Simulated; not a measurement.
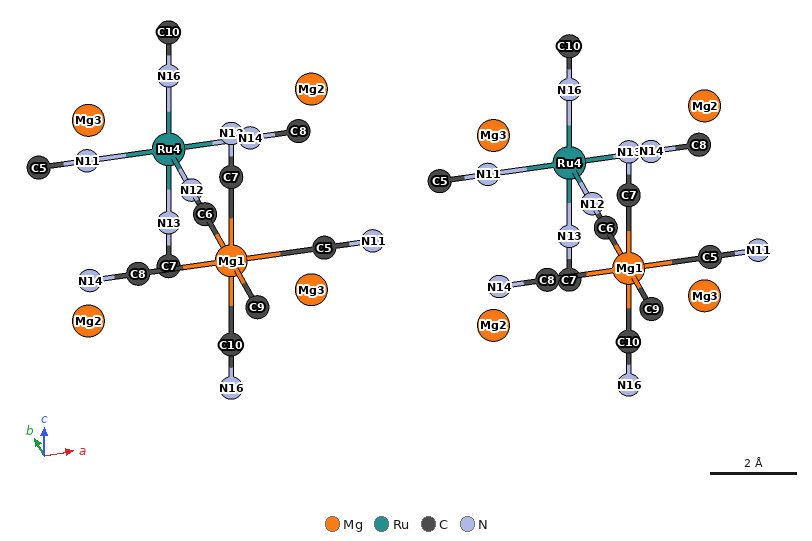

Two geometries of solid Mg3RuC6N6 (a generated structure, set up in Fm-3m) (coarse preliminary run), drawn at one scale. One is the start of a relaxation, the other its converged end. The picture is a ball-and-stick view of the atoms within 5.0 Å of the atom that moves most (axes of the conventional cell (4 times the calculation's cell)), seen from a free direction. Lengths and directions refer to the drawn axes.

All numbers below come from DFT PBE, scalar-relativistic, plane waves, PAW. (plane-wave cutoff 420 eV; k-point mesh 4 × 4 × 4; occupations gaussian; smearing width 0.1 eV; collinear spin; cell and atoms relaxed; force threshold 0.04 eV/Å; at most 70 steps)

Question: Which geometry has the lower energy?

Answer: The left one is the relaxed one. The energy falls by 2.121 eV per cell of the calculation in 5 accepted moves (7 points after the start). Largest force component: 2 eV/Å at the start, 0.019 eV/Å at the end. Pressure: 8.25 GPa at the start and 0.10 GPa at the end. At 2 points the geometry stayed and the basis and grid were re-selected for the new cell (energy shift of 0.172 eV per cell of the calculation at most each time). The largest moves relative to the cell, 0.17 Å, are those of C5, C6, C7, C8, C9 and C10. C6 goes along +b. By element the largest moves are C 0.17 Å, N 0.11 Å. Mg and Ru stay in place. The drawn cell changes as follows: a = b = c 10.270 → 10.851 Å (+5.7 %); the volume changes by +17.9 %. Near-neighbour distances that change, for instance: Mg1–C10 1.980 → 2.265 Å, C10–N16 1.170 → 1.175 Å. The space group stays Fm-3m (No. 225). The program noted that the starting moments weren't kept. The run may lie on a higher electronic state than the lowest, so the end point isn't shown to be the ground-state structure.

Time and hardware: the PBE cell relaxation behind this (16 atoms in its input) took 8.3 min of wall time on one thread of AMD EPYC 7571, with a peak memory of 0.85 GiB. Command: `dft run input.yaml --threads 1 --pin off --max-ram 2560MiB --backend cpu --events-out ev --progress --plain --runs-dir out`. The host was shared, and the program was a development build.
